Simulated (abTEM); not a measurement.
# Atom columns of BaHg along [001]: a STEM simulation

BaHg in the cubic space group Pm3̄m, a = 4.227 Å. Multislice simulation (abTEM) with 100 keV electrons focused to a probe of 21 mrad half-angle, through 17 Å of crystal along [001], averaged over 2 snapshots of vibrating atoms. The potential is that of free atoms plus the change by bonding from a density by PBE in GPAW (a 450 eV cutoff and 6 × 6 × 6 k-points). The annular bright-field detector collects from 10 to 21 mrad. Symbols in the lower left quarter mark the atom columns.

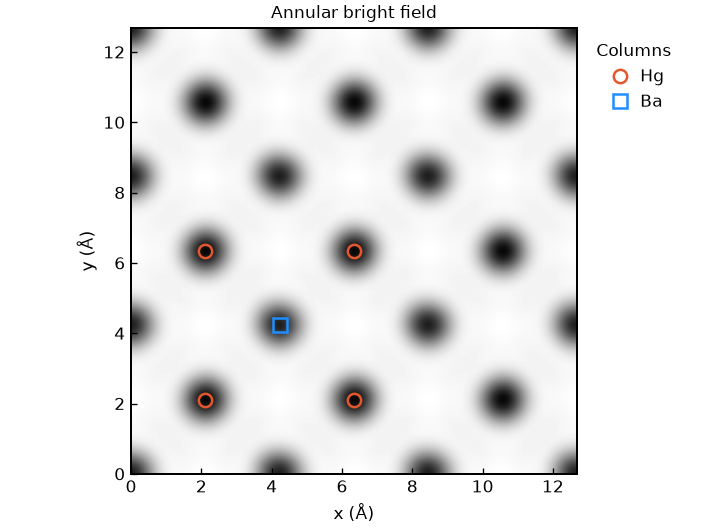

In the annular bright field atoms are dark: the Hg column lies about 61 % under the open gap and Ba about 56 %.

The run says nothing on whether this crystal structure is the stable one.

The run (abTEM, STEM image, BaHg) took 12 s on 1 thread of Arm Neoverse N1, shared host.
